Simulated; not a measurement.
Nudged elastic band, with input and output: WH₅Cl₂O₄F (part 2 of 2)

Continued. System: WH₅Cl₂O₄F. Method: RKS PBE/def2-SVP. It belongs to a series of runs on one base structure; here: band between the two ends.

Geometry of the input (Å):
```
W  -0.1566  -0.0789  -0.2249
F  0.1944  0.3100  1.6805
Cl 2.1897  -0.5492  -0.3676
O  0.2250  1.7511  -0.4298
H  0.7104  2.3686  0.1807
O  -2.0073  -0.0282  0.1317
H  -2.4819  -0.6435  0.7245
O  -0.2395  -1.9249  0.2785
H  0.5639  -2.4193  0.5314
O  -0.3570  -0.2587  -2.0851
H  0.1005  0.2338  -2.7915
Cl 1.4311  2.9432  2.1455
H  0.9172  1.7145  2.2029
```

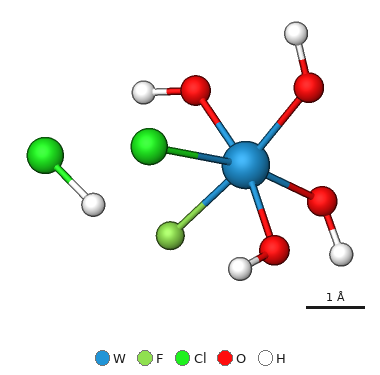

The starting structure (ball-and-stick view, seen at a tilt). Sticks mark near contacts.

Log, continued:
```
NEB iter  46: max|band force component| = 5.699e-2 eV/Å  barrier→ = 1.0156 eV  barrier← = 0.9245 eV  CI = image 3  Δτ_max = 0.0386 Å  (239 SCF iters)
NEB iter  47: max|band force component| = 6.238e-2 eV/Å  barrier→ = 1.0176 eV  barrier← = 0.9265 eV  CI = image 3  Δτ_max = 0.0193 Å  (239 SCF iters)
the calculation of the forces begins
reference -37828.01825511 eV, -1390.1540301235 hartree; 47, 47 occupied and 116, 116 virtual orbitals, 1707 factors
1707 factors; their error is unknown
mean field evaluation 2944: about -37827.1905 eV, gradient 6.2e-3 eV
mean field -37827.19046361 eV, -1390.1236093469 hartree, gradient 2.2e-5 eV, S^2 0.000000; 1 other end points of the search recorded, 0 dependent functions left out
the calculation of the forces begins
reference -37827.19053866 eV, -1390.1236121051 hartree; 47, 47 occupied and 116, 116 virtual orbitals, 1707 factors
NEB iter  48: max|band force component| = 3.639e-2 eV/Å  barrier→ = 1.0186 eV  barrier← = 0.9275 eV  CI = image 3  Δτ_max = 0.0000 Å  (499 SCF iters)
```

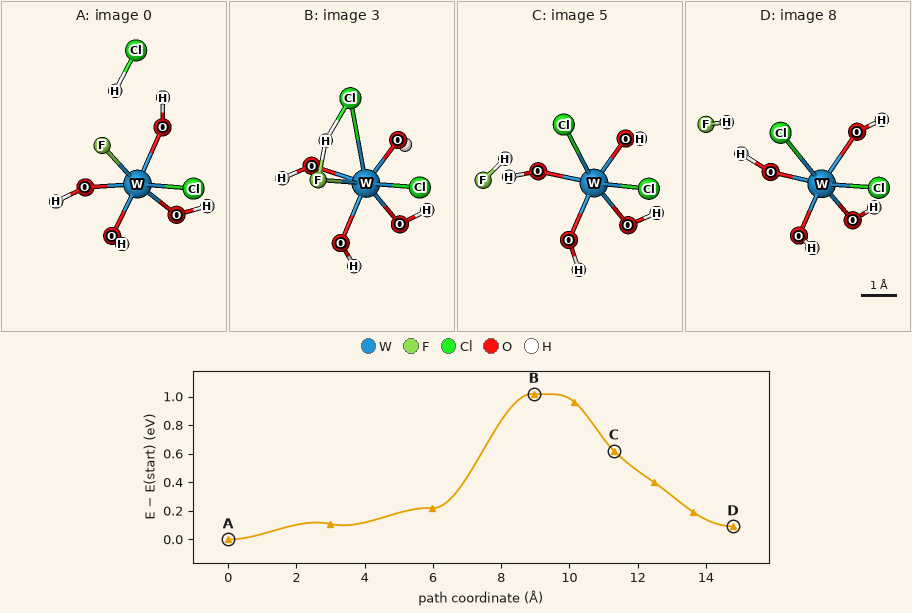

Images of the last band (counted from 0; ball-and-stick, seen at a tilt) above the energy along the path; the line is a cubic interpolation that uses the forces. The highest image is number 3, 1.019 eV above the start and 0.928 eV above the end (the climbing image); the end lies 0.091 eV above the start. The path is 14.80 Å long. The band converged in 48 iterations.

```
Total energy: -37827.19053866 eV, -1390.1236121051 hartree
Atom 0 at     0.234902     0.223974     0.106186 Å, force    -0.021395     0.012951     0.014997 eV/Å
Atom 1 at     0.471202    -0.326035     2.207389 Å, force    -0.007800    -0.008680     0.010526 eV/Å
Atom 2 at     2.557752     0.061216     0.129113 Å, force    -0.001367    -0.002916    -0.000586 eV/Å
Atom 3 at     0.138905     1.852579    -0.874572 Å, force    -0.012141    -0.016719     0.004513 eV/Å
Atom 4 at    -0.404054     1.969736    -1.676977 Å, force     0.000883     0.008509     0.003524 eV/Å
Atom 5 at    -1.532352     0.591922     0.723999 Å, force    -0.003608     0.017096    -0.024130 eV/Å
Atom 6 at    -1.898318     0.000147     1.412076 Å, force     0.013788    -0.018774     0.012034 eV/Å
Atom 7 at    -0.115988    -1.641678     0.258723 Å, force     0.018711     0.008040    -0.005035 eV/Å
Atom 8 at    -0.278845    -2.074409    -0.606958 Å, force     0.004983    -0.002422    -0.005626 eV/Å
Atom 9 at     0.047602    -0.450331    -1.726827 Å, force     0.000318    -0.004233    -0.008984 eV/Å
Atom 10 at     0.331415     0.191670    -2.406879 Å, force    -0.002430     0.001488     0.001099 eV/Å
Atom 11 at     0.824921     2.233374     1.965481 Å, force     0.039339    -0.011510    -0.019496 eV/Å
Atom 12 at     0.712859     0.786238     2.465946 Å, force    -0.029281     0.017171     0.017161 eV/Å
Dipole moment:    -0.551978    -0.198579    -0.721957 e Å
this run last wrote the band of iteration 48 to [file]
```

The last band as extended XYZ (Å, eV, eV/Å):
```
13
Properties=species:S:1:pos:R:3:forces:R:3 image=0 energy=-37828.20904
W    -0.1566   -0.0789   -0.2249    0.0017   0.0011   0.0008
F     0.1944    0.3100    1.6805   -0.0054  -0.0038  -0.0121
Cl    2.1897   -0.5492   -0.3676    0.0055   0.0064   0.0002
O     0.2250    1.7511   -0.4298    0.0038  -0.0229  -0.0027
H     0.7104    2.3686    0.1807    0.0009   0.0129   0.0074
O    -2.0073   -0.0282    0.1317   -0.0150  -0.0116   0.0146
H    -2.4819   -0.6435    0.7245    0.0056   0.0117  -0.0094
O    -0.2395   -1.9249    0.2785    0.0041  -0.0018   0.0020
H     0.5639   -2.4193    0.5314   -0.0074  -0.0017  -0.0040
O    -0.3570   -0.2587   -2.0851    0.0188   0.0122   0.0118
H     0.1005    0.2338   -2.7915   -0.0147  -0.0092  -0.0112
Cl    1.4311    2.9432    2.1455    0.0027  -0.0043   0.0038
H     0.9172    1.7145    2.2029   -0.0005   0.0109  -0.0013
13
Properties=species:S:1:pos:R:3:forces:R:3 image=1 energy=-37828.10083
W     0.0194   -0.1917   -0.2300    0.0131  -0.0079   0.0051
F     0.3373    0.0760    1.6720    0.0236   0.0061   0.0016
Cl    2.4148   -0.6380   -0.5120    0.0065   0.0049   0.0003
O     0.6787    1.5548   -0.5310    0.0063   0.0019  -0.0151
H     1.6414    1.7271   -0.5962   -0.0564   0.0179  -0.0117
O    -1.7604    0.2263    0.3129    0.0110   0.0098   0.0049
H    -1.9100    0.4850    1.2457    0.0239   0.0212   0.0061
O     0.0651   -2.0579   -0.0045    0.0005   0.0049   0.0070
H     0.9131   -2.5495    0.0198   -0.0512  -0.0054  -0.0145
O    -0.6381   -0.3273   -1.9873    0.0121  -0.0161   0.0045
H    -1.0162    0.3717   -2.5542    0.0311  -0.0087   0.0011
Cl    0.0178    2.9934    2.7047   -0.0195  -0.0214   0.0045
H     0.3271    1.7485    2.4369   -0.0010  -0.0074   0.0062
13
Properties=species:S:1:pos:R:3:forces:R:3 image=2 energy=-37827.99004
W     0.3576   -0.1664   -0.1429   -0.0002   0.0156  -0.0011
F     1.0397    0.1396    1.6740    0.0023   0.0039  -0.0011
Cl    2.6067   -0.6064   -0.6078    0.0035  -0.0002  -0.0024
O     0.6849    1.5759   -0.8887   -0.0061  -0.0048  -0.0051
H    -0.0208    2.2495   -0.9171   -0.0069   0.0024  -0.0225
O    -1.2353    0.5314    0.5946   -0.0079  -0.0076  -0.0028
H    -1.2959    1.1331    1.3822    0.0054   0.0094   0.0061
O    -0.0873   -1.9725    0.1574   -0.0077   0.0107   0.0072
H    -0.4260   -2.6619   -0.4432   -0.0114   0.0007   0.0058
O    -0.3217   -0.6150   -1.8933    0.0135  -0.0049   0.0027
H    -0.2259    0.0814   -2.5720    0.0121  -0.0014  -0.0024
Cl   -0.4180    2.3483    2.9849   -0.0019  -0.0268   0.0191
H     0.4321    1.3814    2.6487    0.0053   0.0029  -0.0035
13
Properties=species:S:1:pos:R:3:forces:R:3 image=3 energy=-37827.19046
W     0.2349    0.2240    0.1062   -0.0214   0.0130   0.0150
F     0.4712   -0.3260    2.2074   -0.0078  -0.0087   0.0105
Cl    2.5578    0.0612    0.1291   -0.0014  -0.0029  -0.0006
O     0.1389    1.8526   -0.8746   -0.0121  -0.0167   0.0045
H    -0.4041    1.9697   -1.6770    0.0009   0.0085   0.0035
O    -1.5324    0.5919    0.7240   -0.0036   0.0171  -0.0241
H    -1.8983    0.0001    1.4121    0.0138  -0.0188   0.0120
O    -0.1160   -1.6417    0.2587    0.0187   0.0080  -0.0050
H    -0.2788   -2.0744   -0.6070    0.0050  -0.0024  -0.0056
O     0.0476   -0.4503   -1.7268    0.0003  -0.0042  -0.0090
H     0.3314    0.1917   -2.4069   -0.0024   0.0015   0.0011
Cl    0.8249    2.2334    1.9655    0.0393  -0.0115  -0.0195
H     0.7129    0.7862    2.4659   -0.0293   0.0172   0.0172
13
Properties=species:S:1:pos:R:3:forces:R:3 image=4 energy=-37827.24379
W     0.2693    0.3694   -0.0270    0.0131   0.0338  -0.0319
F     0.0021   -0.4399    2.7821   -0.0827  -0.0253   0.1067
Cl    2.5898    0.0542   -0.0564    0.0054  -0.0118  -0.0411
O     0.1044    1.9689   -1.0330   -0.0264   0.0131  -0.0320
H    -0.4081    2.0533   -1.8585    0.0011   0.0198  -0.0422
O    -1.4617    0.5923    0.7147    0.0193  -0.0013   0.0091
H    -1.6371    0.0774    1.5351    0.0577   0.0184   0.0254
O     0.0558   -1.4906    0.2616    0.0171   0.0202  -0.0002
H    -0.0957   -2.0718   -0.5116    0.0455   0.0022   0.0328
O     0.0371   -0.3670   -1.8312   -0.0040   0.0157  -0.0135
H     0.3008    0.2421   -2.5470   -0.0133   0.0033  -0.0302
Cl    0.9306    1.9852    1.7601    0.0129  -0.0363  -0.0448
H     0.4028    0.4449    2.7878   -0.0457  -0.0518   0.0619
13
Properties=species:S:1:pos:R:3:forces:R:3 image=5 energy=-37827.58723
W     0.3485    0.3849   -0.1363    0.0266   0.0001  -0.0283
F    -0.7353   -0.2746    3.0554   -0.1380   0.0383   0.0653
Cl    2.6758    0.1106   -0.3904    0.0184   0.0436  -0.1044
O     0.2233    1.9879   -1.1187    0.0090   0.0161  -0.0169
H    -0.2018    2.2322   -1.9595    0.0023   0.0398  -0.0180
O    -1.3285    0.6525    0.6724    0.0254   0.0066  -0.0018
H    -1.4722    0.2629    1.5831    0.0552   0.0177   0.0355
O     0.1913   -1.4367    0.3205    0.0644   0.0127   0.0093
H     0.0435   -2.1625   -0.3161    0.0483  -0.0233   0.0409
O    -0.0071   -0.4117   -1.8821   -0.0258  -0.0175  -0.0147
H     0.2383    0.1379   -2.6501   -0.0397  -0.0114  -0.0265
Cl    1.1288    1.5744    1.8745    0.0399  -0.0923   0.0269
H    -0.0147    0.3606    2.9239   -0.0860  -0.0304   0.0328
13
Properties=species:S:1:pos:R:3:forces:R:3 image=6 energy=-37827.80641
W     0.3231    0.3312   -0.1784   -0.0038  -0.0149  -0.0082
F    -1.2430    0.0536    3.0903   -0.0328   0.0483   0.0106
Cl    2.6672    0.2142   -0.5517   -0.0050   0.0252  -0.0514
O     0.2605    1.9515   -1.1377   -0.0101  -0.0040   0.0020
H     0.5491    2.3251   -1.9874    0.0910   0.0214   0.0023
O    -1.3377    0.6054    0.6054   -0.0132  -0.0029   0.0067
H    -1.5617    0.4006    1.5705   -0.0011   0.0082   0.0154
O     0.3302   -1.4761    0.3533    0.0356   0.0002  -0.0107
H     0.4779   -2.2663   -0.1987    0.0761  -0.0157   0.0132
O    -0.0853   -0.5075   -1.8786   -0.0238  -0.0085  -0.0043
H    -0.0421    0.0683   -2.6650   -0.0719  -0.0020  -0.0057
Cl    1.1190    1.2474    1.9784    0.0021  -0.0498   0.0163
H    -0.3670    0.4709    2.9762   -0.0432  -0.0055   0.0137
13
Properties=species:S:1:pos:R:3:forces:R:3 image=7 energy=-37828.01818
W     0.2259    0.2142   -0.2635   -0.0151  -0.0178  -0.0125
F    -1.4813    0.4266    3.0129   -0.0129   0.0330  -0.0051
Cl    2.5850   -0.0174   -0.6662   -0.0164  -0.0171  -0.0381
O     0.4281    1.8865   -1.1295    0.0044  -0.0012   0.0059
H     1.1827    2.2596   -1.6208    0.0745   0.0039   0.0651
O    -1.4261    0.5061    0.5019   -0.0143  -0.0253  -0.0031
H    -1.6740    0.5101    1.4919   -0.0095  -0.0002  -0.0003
O     0.3403   -1.5601    0.3619    0.0146  -0.0123  -0.0107
H     1.0196   -2.2301    0.1610    0.0979   0.0082   0.0432
O    -0.3111   -0.5120   -1.9467   -0.0434   0.0084  -0.0157
H    -0.2989    0.0780   -2.7249   -0.0569   0.0160  -0.0109
Cl    1.0446    1.1573    1.9051   -0.0103  -0.0162  -0.0098
H    -0.5447    0.6996    2.8936   -0.0127   0.0205  -0.0079
13
Properties=species:S:1:pos:R:3:forces:R:3 image=8 energy=-37828.11801
W     0.2087    0.0375   -0.3081    0.0105   0.0022   0.0065
F    -1.6287    1.0687    2.8424    0.0121   0.0026  -0.0102
Cl    2.5796   -0.1471   -0.8022    0.0002  -0.0001  -0.0003
O     0.5090    1.7951   -0.9556    0.0014  -0.0013  -0.0017
H     1.4019    2.1399   -1.1556   -0.0030   0.0021   0.0006
O    -1.4370    0.3117    0.4716   -0.0109  -0.0006  -0.0098
H    -1.7159    0.6152    1.4089    0.0036   0.0002   0.0157
O     0.4765   -1.7370    0.2558    0.0095   0.0005   0.0006
H     1.3423   -2.1926    0.2536   -0.0057  -0.0002  -0.0001
O    -0.4468   -0.5093   -1.9966   -0.0038   0.0121  -0.0215
H    -0.6067    0.1196   -2.7278    0.0013  -0.0125   0.0194
Cl    1.0520    0.8466    1.9268   -0.0018  -0.0081  -0.0023
H    -0.6449    1.0703    2.7633   -0.0133   0.0030   0.0030
```

Summary:

| quantity | value |
| --- | --- |
| outcome | converged |
| highest image above the start | 1.019 eV |
| highest image above the end | 0.927 eV |
| wall time | 18 min (CPU time 69 min) |
| peak memory | 0.3 GiB |

Notes:

Whether the highest image is a saddle point, and of what order, was not checked.

Hardware: 4 threads of Arm Neoverse V1. The host was shared with other jobs. The program was a development build.
